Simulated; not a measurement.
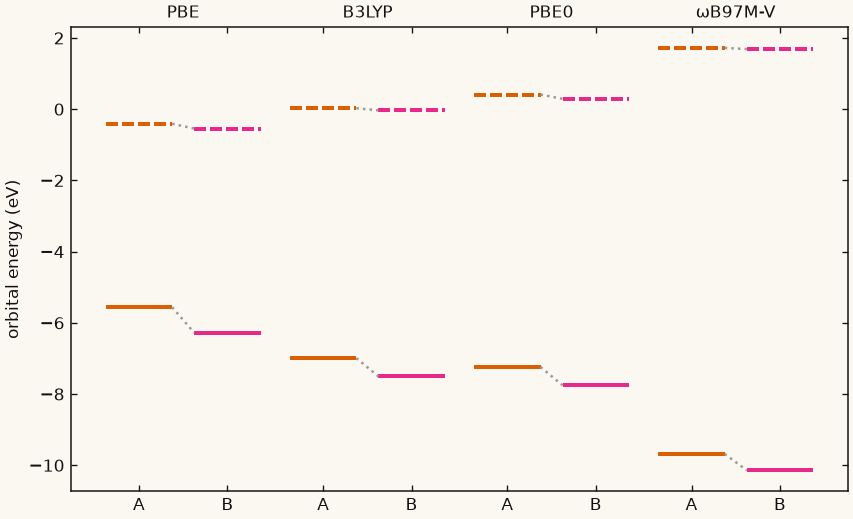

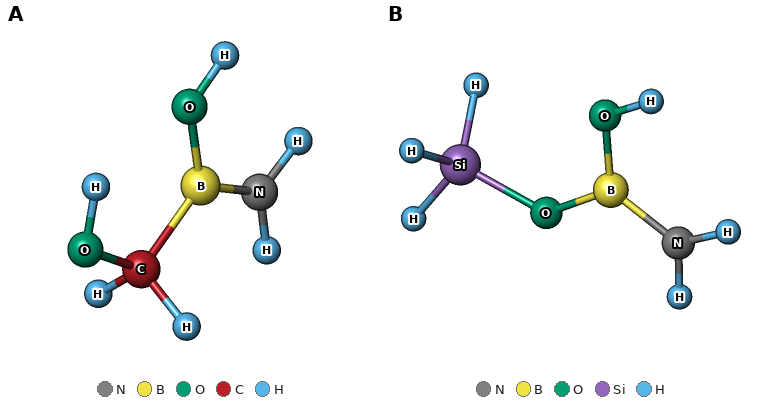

One change: A, CH₆BNO₂ (SMILES NB(O)CO), becomes B, BSiNH₆O₂ (SMILES NB(O)O[SiH3]). CH₃O (bound through C) on B is replaced by SiH₃O (bound through O). HOMO (solid) and LUMO (dashed) computed in def2-TZVPP at PBE0-D4/def2-TZVP geometries, both minima by their frequencies, gas phase. Empty levels above zero depend strongly on the basis.

Question: What does the change do to HOMO and LUMO?

Answer: PBE: the HOMO falls by 0.72 eV, the LUMO falls by 0.14 eV, and the separation goes from 5.15 to 5.74 eV. B3LYP: the HOMO falls by 0.51 eV, the LUMO falls by 0.06 eV, and the separation goes from 7.02 to 7.47 eV. PBE0: the HOMO falls by 0.51 eV, the LUMO falls by 0.12 eV, and the separation goes from 7.65 to 8.04 eV. ωB97M-V: the HOMO falls by 0.46 eV, the LUMO falls by 0.03 eV, and the separation goes from 11.40 to 11.83 eV.

Question: Do the functionals agree on the effect?

Answer: They agree on the direction for both levels; the HOMO shift lies between −0.72 and −0.46 eV and the LUMO shift between −0.14 and −0.03 eV, while the separations themselves differ by up to 6.2 eV between functionals.

Note: one conformer of each flexible molecule.
